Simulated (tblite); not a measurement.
Molecular dynamics of C5H8N2 (part 1 of 2)

The run: molecular dynamics of C5H8N2 (1,5-dimethyl-1h-pyrazole), SMILES Cc1ccnn1C. Method and program: GFN2-xTB Langevin dynamics, gas phase (tblite 0.8.0).

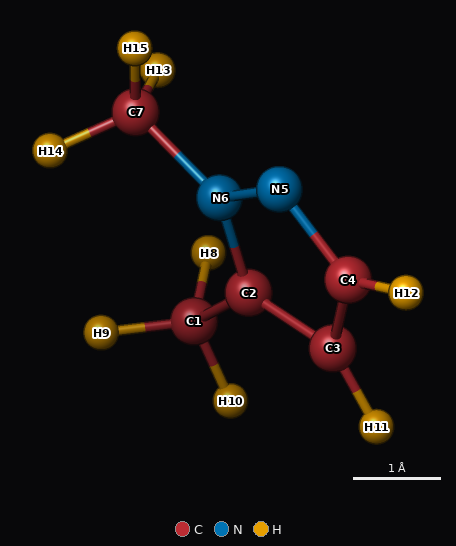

Figure 1. The structure as given in the input (ball-and-stick view, seen at a tilt; atoms are numbered from 1 in the order of the input).

### Input
```
{"job": {"dt": 1.5, "steps": 5000, "equilibration": 400, "friction": 0.005, "h_mass": 4.0, "temperature": 450, "xc": "GFN2-xTB", "basis": "xTB", "kind": "md"}, "charge": 0, "multiplicity": 1}
C     -0.345227     1.757212     0.100052
C      0.393740     0.473162     0.001251
C      1.744298     0.200363    -0.071849
C      1.824451    -1.195187    -0.146796
N      0.622970    -1.738170    -0.122176
N     -0.235715    -0.724557    -0.032605
C     -1.646362    -0.968509     0.015051
H     -0.941491     1.791852     1.012483
H     -1.018999     1.883121    -0.748212
H      0.357702     2.585257     0.112510
H      2.551312     0.904210    -0.070571
H      2.697111    -1.813351    -0.216809
H     -2.075510    -0.584845     0.943421
H     -2.151024    -0.493584    -0.829430
H     -1.794911    -2.045016    -0.033968
```

The first line tells a small driver script what to run in tblite; the rest is the geometry in Å.

Hardware: 1 CPU thread, shared host.

Launch command:
```bash
OMP_NUM_THREADS=1 python <driver script> task.json out
```

### Log
```
t/fs     T/K   E - E0/eV
     0.0    468.1    -0.0000
   337.5    538.7     0.7536
   675.0    523.7     0.7329
  1012.5    451.4     1.1550
  1350.0    445.0     0.8013
  1687.5    598.1     0.8501
  2025.0    451.0     1.0401
  2362.5    508.5     0.7924
  2700.0    385.3     0.6698
  3037.5    369.1     1.2769
  3375.0    522.0     0.7230
  3712.5    490.6     0.8048
  4050.0    414.4     0.9548
  4387.5    291.3     0.6806
  4725.0    473.1     0.7907
  5062.5    700.7     0.8574
  5400.0    517.1     0.8634
  5737.5    422.6     0.9119
  6075.0    412.0     0.9514
  6412.5    550.6     0.5635
  6750.0    348.9     1.0597
  7087.5    437.4     1.1092
  7425.0    541.0     0.6689
  7762.5    455.4     0.8454
  8100.0    370.3     0.5544
```

### Trajectory as extended XYZ (Å, eV, eV/Å), 25 frames, from step=0 to step=5400
```
15
Properties=species:S:1:pos:R:3:forces:R:3 step=0 time_fs=0.0 energy=-561.23243 temperature=468.1
C    -0.3452    1.7572    0.1001    0.0020   0.0010   0.0010
C     0.3937    0.4732    0.0013   -0.0010   0.0000   0.0010
C     1.7443    0.2004   -0.0718   -0.0010   0.0000   0.0020
C     1.8245   -1.1952   -0.1468    0.0000   0.0000  -0.0010
N     0.6230   -1.7382   -0.1222    0.0000   0.0010  -0.0010
N    -0.2357   -0.7246   -0.0326    0.0000   0.0000  -0.0020
C    -1.6464   -0.9685    0.0151    0.0010   0.0010   0.0000
H    -0.9415    1.7919    1.0125   -0.0020  -0.0020  -0.0010
H    -1.0190    1.8831   -0.7482    0.0010  -0.0010   0.0020
H     0.3577    2.5853    0.1125    0.0010   0.0030  -0.0020
H     2.5513    0.9042   -0.0706   -0.0020   0.0000  -0.0010
H     2.6971   -1.8134   -0.2168    0.0000  -0.0020   0.0000
H    -2.0755   -0.5848    0.9434   -0.0010  -0.0010   0.0020
H    -2.1510   -0.4936   -0.8294    0.0000  -0.0020   0.0000
H    -1.7949   -2.0450   -0.0340    0.0000   0.0010   0.0000
15
Properties=species:S:1:pos:R:3:forces:R:3 step=225 time_fs=337.5 energy=-560.47885 temperature=538.7
C    -0.3169    2.0805   -0.2166   -0.5410   0.6210   0.1730
C     0.3006    0.7353   -0.0028    0.0950  -0.2680  -0.9870
C     1.5904    0.4283    0.3330    2.0660   0.7000   1.2690
C     1.7297   -0.9580    0.3773   -2.0780  -0.2980  -1.1480
N     0.5841   -1.4938   -0.0835    1.2440   0.5200  -0.1790
N    -0.1809   -0.4667   -0.4521   -1.3770  -0.6970   0.8460
C    -1.5776   -0.8155   -0.7404    1.2050  -0.8570  -0.0150
H    -1.3853    2.2440    0.1960    1.7270  -0.5020  -0.3640
H    -0.3934    2.1616   -1.3040   -0.1220   0.4490   0.0300
H     0.3605    2.9095    0.1699   -0.9140  -1.1970  -0.4140
H     2.4330    1.0871    0.5701   -0.7710  -0.0800   0.0940
H     2.5108   -1.6171    0.6354    0.5730  -0.0870   0.2330
H    -2.0836   -0.0396   -0.2126   -1.2650  -0.0400   0.0700
H    -1.8187   -0.9115   -1.8008    0.2320   0.7930  -0.1110
H    -1.7225   -1.8721   -0.4155   -0.0750   0.9440   0.5010
15
Properties=species:S:1:pos:R:3:forces:R:3 step=450 time_fs=675.0 energy=-560.49952 temperature=523.7
C    -0.6536    0.9784   -1.8650   -0.6710   0.5210   0.8960
C     0.2711    0.1492   -1.1073    1.9470   0.6950  -0.4610
C     1.5928    0.3991   -0.7477   -0.2290   1.2060   1.4180
C     1.8458   -0.5776    0.2478    2.4350  -0.4330  -1.8150
N     0.9363   -1.5249    0.1762   -0.1220   0.1670   1.0790
N    -0.0201   -1.0149   -0.5716   -0.5960  -0.6570  -0.1550
C    -1.2298   -1.7225   -0.6918   -0.8470   0.6160  -0.6890
H    -1.0772    1.6898   -1.1381   -0.3090  -0.1410  -0.3290
H    -1.4091    0.4301   -2.3702   -0.8140  -0.5130  -0.1770
H    -0.1707    1.5483   -2.5966    0.9780   0.8730  -1.0090
H     2.1490    1.3325   -0.9189   -0.3720  -0.8200   0.0520
H     2.8594   -0.8065    0.6282   -1.0590   0.2730   0.1160
H    -1.1577   -2.3818    0.1239   -0.9400  -0.8020   1.1640
H    -2.0918   -1.0480   -0.8168    0.1660  -0.1470   1.0140
H    -1.3070   -2.3012   -1.5799    0.4340  -0.8380  -1.1040
15
Properties=species:S:1:pos:R:3:forces:R:3 step=675 time_fs=1012.5 energy=-560.07744 temperature=451.4
C    -0.3028    0.3566   -1.9412   -0.5130   1.1070   2.3160
C     0.5755   -0.5048   -1.0943    1.9010  -1.3990   0.5360
C     1.9799   -0.5321   -1.0456    1.7250  -0.3140   1.6530
C     2.3278   -1.6531   -0.1822   -0.8490  -0.9270  -0.3160
N     1.2048   -2.2486    0.2352    1.1080   0.2520  -0.6590
N     0.2047   -1.6228   -0.3222   -1.7140   0.7430  -0.2850
C    -1.1736   -1.8984    0.1896    1.3360  -0.8250  -0.5680
H    -1.2626    0.4502   -1.3324    0.7060  -0.1170  -1.2940
H    -0.4390   -0.0132   -2.9464   -0.1740  -0.0370   0.0410
H     0.1312    1.4002   -1.9440   -0.3290  -1.1370  -0.2920
H     2.8378    0.2224   -1.1968   -2.0260  -1.1610  -0.5360
H     3.2096   -2.3247    0.0438   -0.7410   1.8350  -0.3910
H    -1.2307   -2.6845    1.0006    0.5930   0.9680  -1.0280
H    -1.4321   -0.9479    0.5407   -1.0740   1.1860   0.9920
H    -1.8448   -2.1749   -0.6177    0.0520  -0.1730  -0.1690
15
Properties=species:S:1:pos:R:3:forces:R:3 step=900 time_fs=1350.0 energy=-560.43115 temperature=445.0
C    -0.9372   -0.4912   -2.4557   -0.2290   2.7100   2.5500
C     0.2333   -0.9760   -1.5928   -0.9220   0.8080  -3.3420
C     1.5746   -1.0735   -1.9190    0.8090   1.3510  -0.9320
C     2.2022   -1.4140   -0.7337   -0.0310  -1.0100   0.0620
N     1.3116   -1.6711    0.1843   -1.2970   0.0220   1.0390
N     0.1229   -1.3744   -0.3612   -1.5090  -0.6320   3.1540
C    -1.1300   -1.5521    0.4482    0.8780  -1.6250  -3.5010
H    -0.8271    0.6400   -2.5677    0.3900  -0.9310   0.1090
H    -1.9204   -0.4702   -1.8810    1.1330  -0.9300  -0.8700
H    -0.9957   -0.7949   -3.4587   -0.0780  -1.1060  -0.7480
H     2.1116   -0.6795   -2.7785   -0.5250  -0.4040   0.0820
H     3.1766   -1.7275   -0.4655    0.7640   0.2700  -0.2990
H    -1.7787   -2.2860   -0.1552    0.5000   1.2190   0.6760
H    -0.8242   -2.1010    1.2720    0.4840  -0.5690   1.8350
H    -1.6284   -0.6456    0.6523   -0.3680   0.8270   0.1860
15
Properties=species:S:1:pos:R:3:forces:R:3 step=1125 time_fs=1687.5 energy=-560.38235 temperature=598.1
C    -1.5586   -0.3085   -3.5807    2.1370  -1.2290  -0.8690
C    -0.5470   -0.9626   -2.6460    0.1660   0.8450  -1.8500
C     0.7781   -1.2481   -2.9236    0.4870  -0.3990  -2.0070
C     1.2848   -1.9654   -1.8536    0.3550   0.8000   0.5280
N     0.3594   -2.0357   -0.9315   -1.5590   0.4020   0.9020
N    -0.7399   -1.4175   -1.4470   -0.3640  -1.0590   2.5370
C    -1.9513   -1.2300   -0.6551    0.9650   0.6590  -1.9070
H    -1.1000   -0.7987   -4.5154   -1.0480   1.5820   0.4620
H    -1.4616    0.8082   -3.5439   -0.3510  -1.2260  -0.2750
H    -2.5663   -0.7166   -3.5347    0.1140   0.4370   0.4590
H     1.2188   -1.2269   -3.9073    0.1560   0.4850   0.1350
H     2.3035   -2.1780   -1.5567   -0.3450  -0.3760  -0.4850
H    -2.5098   -0.4053   -1.1452    0.3130  -0.3010   0.7060
H    -2.5280   -2.1124   -0.7216   -0.7320  -0.9710   0.3050
H    -1.5597   -1.0323    0.3008   -0.2950   0.3490   1.3590
15
Properties=species:S:1:pos:R:3:forces:R:3 step=1350 time_fs=2025.0 energy=-560.19231 temperature=451.0
C    -0.8279    0.0928   -3.9410    3.2810  -0.3930  -1.7770
C    -0.4926   -1.0634   -3.0563   -0.7170  -0.3580  -0.4530
C     0.2850   -2.2267   -3.2428   -0.9500   2.2800  -1.6690
C     0.3975   -2.7683   -1.9917    0.2690   0.9500   1.3290
N    -0.2208   -2.0164   -1.0959   -1.6020   0.6450  -0.0750
N    -0.8811   -1.0080   -1.7646    1.9680  -2.8290   0.7050
C    -1.8508   -0.2063   -1.1144    0.0000   1.1600  -0.0300
H    -0.9259   -0.0712   -5.0451    0.6440  -0.6610   0.7660
H     0.0782    0.8036   -3.8337   -1.6180  -0.5700  -0.0940
H    -1.7413    0.5041   -3.7559   -2.0870   1.4260   1.2390
H     0.5589   -2.4010   -4.2740    0.4830  -0.6710   0.5490
H     1.0746   -3.4222   -1.5196    0.3270  -1.0830  -0.2870
H    -1.5166    0.8057   -1.4327   -0.5240   0.0710   1.1090
H    -2.8409   -0.3301   -1.5789    0.0970  -0.2990   0.2630
H    -1.9227   -0.3991    0.0037    0.4290   0.3320  -1.5760
15
Properties=species:S:1:pos:R:3:forces:R:3 step=1575 time_fs=2362.5 energy=-560.44007 temperature=508.5
C    -0.2131   -0.6685   -3.5362   -1.6100   0.7150   0.7610
C    -0.0341   -1.8511   -2.7085   -0.8040  -1.4780   2.0340
C     0.2737   -3.1718   -2.9503    2.4260  -0.8520  -2.2360
C     0.2780   -3.8640   -1.7468   -1.0430   2.8730   0.4910
N    -0.1386   -3.0362   -0.7805    0.2020  -0.5360  -0.6790
N    -0.3325   -1.8726   -1.3835   -0.1070   0.4200   0.4030
C    -0.8124   -0.7847   -0.6090   -0.3700   1.7570  -1.1240
H    -0.4360   -1.1046   -4.4637    0.7680   0.1220  -1.9230
H     0.6656   -0.0470   -3.3697   -0.3490   0.2860  -0.7780
H    -1.2051   -0.1245   -3.3529    1.4490  -0.3460   0.4690
H     0.8653   -3.5607   -3.8278   -1.2950   0.4910   0.7340
H     0.5556   -4.8164   -1.5332    0.4990  -2.2020   0.3960
H    -0.3537    0.1936   -1.0195   -0.9480  -1.3160   0.6290
H    -1.9305   -0.7561   -0.5934    0.7140   0.2350  -0.2980
H    -0.5086   -0.9063    0.3937    0.4680  -0.1690   1.1200
15
Properties=species:S:1:pos:R:3:forces:R:3 step=1800 time_fs=2700.0 energy=-560.56260 temperature=385.3
C    -0.7565   -1.5240   -3.0091    2.6630   0.7900   0.3370
C    -0.0458   -2.2362   -1.8279   -0.3080   0.2600  -1.4150
C     0.5963   -3.4588   -1.9063   -0.7900   0.6010   0.7000
C     1.0366   -3.6783   -0.6202    1.4840  -1.8600   0.9430
N     0.8181   -2.6827    0.1993    0.0500   0.6190  -0.3570
N     0.2108   -1.7890   -0.5710   -0.9750   1.7410  -0.2340
C    -0.0488   -0.4145   -0.1792   -1.7410   0.0130   0.2240
H    -0.4732   -2.1093   -3.9212   -0.4920   0.5760   0.8000
H    -0.2573   -0.4801   -3.1106   -0.7480  -1.4770  -0.0530
H    -1.8181   -1.3452   -2.9647   -0.1320  -0.3630   0.3650
H     0.6979   -4.1718   -2.6515   -0.1220  -0.6350  -1.2380
H     1.5934   -4.5662   -0.2939   -0.4220   0.5630   0.0100
H    -0.3401    0.1445   -1.1257    0.6270  -0.4300   1.4160
H    -0.9121   -0.3452    0.5504    0.3370  -0.2880  -0.8740
H     0.7326    0.0370    0.4243    0.5690  -0.1070  -0.6240
15
Properties=species:S:1:pos:R:3:forces:R:3 step=2025 time_fs=3037.5 energy=-559.95551 temperature=369.1
C    -1.6150   -2.3779   -1.0289   -0.1910   0.6990   0.8730
C    -0.1995   -2.7089   -0.6156    0.5110  -0.8130   0.2010
C     0.2806   -4.0089   -0.5423   -1.5890  -0.1970  -1.5730
C     1.5557   -4.0180   -0.0005   -2.1170   4.6490  -0.8670
N     1.9132   -2.7356    0.2265   -1.1970   0.0780  -0.2110
N     0.8303   -1.9339   -0.1183    0.0670  -2.0550  -0.6800
C     0.8845   -0.5201   -0.3376   -1.3060  -0.1530   1.3740
H    -2.3998   -2.7285   -0.2752    1.2820   0.9750  -0.4830
H    -2.0317   -2.7472   -1.9361    0.5970  -1.4800  -0.9180
H    -1.6573   -1.3365   -1.3183   -0.2680   0.7750   1.0440
H    -0.2386   -4.7241   -1.1831    0.2670  -0.4200   1.0210
H     2.0122   -4.8874    0.1376    2.4510  -2.5230   0.8280
H     0.5923   -0.2613   -1.3579    0.4850   0.0080   0.0980
H     0.1215   -0.0977    0.3544    0.1540   0.1620  -0.4100
H     1.8148   -0.1489    0.0206    0.8560   0.2950  -0.2990
15
Properties=species:S:1:pos:R:3:forces:R:3 step=2250 time_fs=3375.0 energy=-560.50944 temperature=522.0
C    -2.1104   -1.9406   -0.7352    1.4260   0.5380   1.0440
C    -0.7409   -2.4140   -0.2187   -0.4430  -0.3510   1.0840
C    -0.5620   -3.6497    0.4078    0.2520   1.0080  -1.2060
C     0.7930   -3.7741    0.6220    1.2660  -0.1040   0.0150
N     1.4249   -2.6619    0.2705    0.5790  -0.2420   0.5390
N     0.5175   -1.8316   -0.1790   -2.2290   0.2760  -0.6840
C     0.6815   -0.4019   -0.3122    0.1610  -0.8310  -0.5820
H    -2.0884   -0.9523   -1.1589    0.2040   0.3270  -0.1850
H    -2.9269   -1.9704   -0.0236    0.3570   0.1750   0.8410
H    -2.4493   -2.6332   -1.4403   -0.1150  -1.0080  -1.5140
H    -1.2680   -4.3869    0.5658   -1.1500  -1.0170   0.2050
H     1.3730   -4.6374    0.9413   -0.3290   0.4660   0.0480
H     0.4951   -0.1202   -1.3697   -0.1320   0.2550   0.9050
H     0.1087    0.0383    0.4761   -1.3020   0.6440  -0.1550
H     1.6435   -0.0960    0.0141    1.4550  -0.1380  -0.3550
15
Properties=species:S:1:pos:R:3:forces:R:3 step=2475 time_fs=3712.5 energy=-560.42766 temperature=490.6
C    -2.3780   -2.4497    0.1473   -0.0790  -1.3950  -0.1640
C    -0.9764   -2.9274    0.4355   -2.0550   0.3060  -0.3710
C    -0.6882   -4.1916    0.8584    2.8380   0.4990   0.5040
C     0.7006   -4.0727    1.2688   -2.1740   1.0460  -0.4620
N     1.1099   -2.8125    1.1427    0.1670  -0.6510  -0.2150
N     0.0808   -2.1205    0.6249    0.2390  -0.4800  -0.3290
C     0.1670   -0.8232    0.0211    1.8280   0.7310  -0.4450
H    -2.7204   -2.2381   -0.8765    0.5190  -0.9610  -0.0410
H    -2.6394   -1.5470    0.5958    0.1380   1.6730   1.3050
H    -2.9715   -3.2193    0.6788   -0.2380   0.3630  -0.9090
H    -1.2070   -5.1089    0.8680   -0.5810  -0.2400  -0.0670
H     1.1822   -4.8862    1.7396    0.8640  -0.0120   0.1690
H    -0.2100   -0.8209   -1.0462    0.8830  -0.3010   0.9030
H    -0.4718   -0.1023    0.5052   -0.1690   0.2310   0.5840
H     1.2827   -0.4398    0.1252   -2.1810  -0.8120  -0.4630
15
Properties=species:S:1:pos:R:3:forces:R:3 step=2700 time_fs=4050.0 energy=-560.27762 temperature=414.4
C    -2.4964   -2.8588   -0.4912    1.5080  -0.4630  -0.2920
C    -1.2789   -2.7444    0.4906   -3.9060  -0.1370  -3.5710
C    -0.8782   -3.6775    1.3407    1.3310  -1.3050   1.8820
C     0.1236   -3.0014    2.0514    1.4060  -0.5470   1.4000
N     0.3611   -1.7755    1.6345   -1.9510  -0.7810  -0.1510
N    -0.6246   -1.6236    0.7022    2.2350  -0.0790   0.4310
C    -1.0779   -0.3696    0.4239   -1.9990   2.4490  -2.5980
H    -2.4128   -2.2671   -1.4452    0.1130  -0.5670   1.1500
H    -3.3572   -2.5888    0.0534   -1.0140   0.9440   0.5620
H    -2.7479   -3.9135   -0.7421    0.8860   0.5360  -0.0010
H    -1.2029   -4.6782    1.5173   -0.0470  -0.0880  -0.1470
H     0.6322   -3.3601    2.9359    0.2590  -0.1130  -0.3570
H    -0.7690    0.1087   -0.5471    0.6190  -0.3290   0.7850
H    -2.1678   -0.3866    0.2588   -0.1060  -0.2720   0.2400
H    -0.9542    0.2838    1.2480    0.6660   0.7500   0.6660
```

The tblite run behind this (15 atoms in its input) needed 39 s of wall time on one thread of Arm Neoverse N1, with a peak memory of 0.51 GiB. The machine was shared with other jobs, which can slow a run.
